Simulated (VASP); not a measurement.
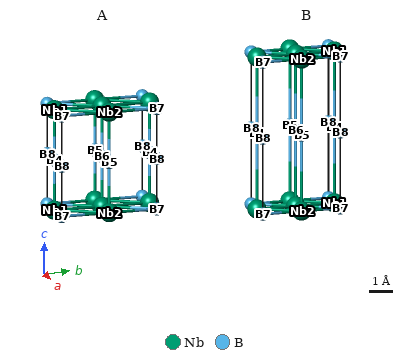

Two geometries of solid Nb3B5 (a generated structure, set up in P6/mmm), drawn at one scale. One is the start of a relaxation, the other its converged end. A ball-and-stick model of the cell of the calculation, seen from a free direction.

Level of theory: VASP, Kohn-Sham DFT of a periodic cell, PBE, VASP PAW PBE potentials, recommended. Set-up: plane-wave cutoff 520 eV; k-point mesh 5 × 5 × 3; occupations gaussian; smearing width 0.15 eV; no spin polarisation.

> Which one is relaxed?

Structure A is the relaxed one. The run lets cell and atoms move. The energy falls by 1535 meV per atom in 14 geometry steps. All forces vanish by symmetry, so only the cell relaxes. Pressure: 49.40 GPa at the start and 0.05 GPa at the end. The atoms keep their places relative to the cell (all moves are under 0.005 Å). The drawn cell changes as follows: a = b 4.261 → 5.247 Å (+23.2 %), c 6.732 → 4.453 Å (−33.9 %); the volume changes by +0.3 %. Some distances before and after: B–B 3.366 → 2.227 Å, B–Nb 3.366 → 2.227 Å, B–B 2.130 → 2.624 Å, Nb–Nb 2.130 → 2.624 Å. The space group stays P6/mmm (No. 191). It ran on 1 thread of Intel(R) Xeon(R) Platinum 8559C (Emerald Rapids), with other jobs on the host.

The PBE cell relaxation behind this (8 atoms in its input) took 5.9 min (wall time) on one MPI rank of Intel Xeon Platinum 8559C (Emerald Rapids). Command: `mpirun -np 1 vasp_std > vasp.out`. The machine was shared with other jobs, which can slow a run.
